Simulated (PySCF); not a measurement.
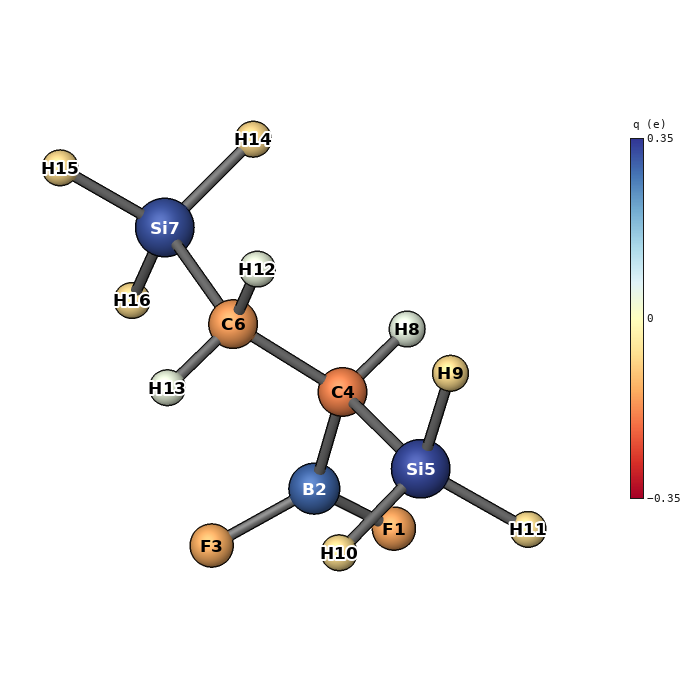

Atoms are coloured by their Hirshfeld charges. Computed geometry: GFN2-xTB optimisation. No frequency run is at hand to confirm it as a minimum. Method: PBE0/pcSseg-1, gas phase (PySCF 2.14.0).

> Which atom carries the highest charge (most positive or least negative)?

Si5 (0.33 e).

> And the lowest?

C4 (−0.18 e).

List the Hirshfeld charges.

```csv
atom,value (e)
F1,−0.15
B2,0.29
F3,−0.14
C4,−0.18
Si5,0.33
C6,−0.15
Si7,0.32
H8,0.05
H9,−0.07
H10,−0.07
H11,−0.07
H12,0.04
H13,0.04
H14,−0.08
H15,−0.08
H16,−0.07
```

The geometry is semi-empirical. Around B, Si such bond lengths and angles can be off by a tenth of an ångström or more and by several degrees, and values that hang on the shape move with them.

The PBE0/pcSseg-1 NMR shielding run behind this (16 atoms in its input) took 30 s of wall time on one thread of Arm Neoverse V2, with a peak memory of 0.81 GiB. The host was shared with other jobs.
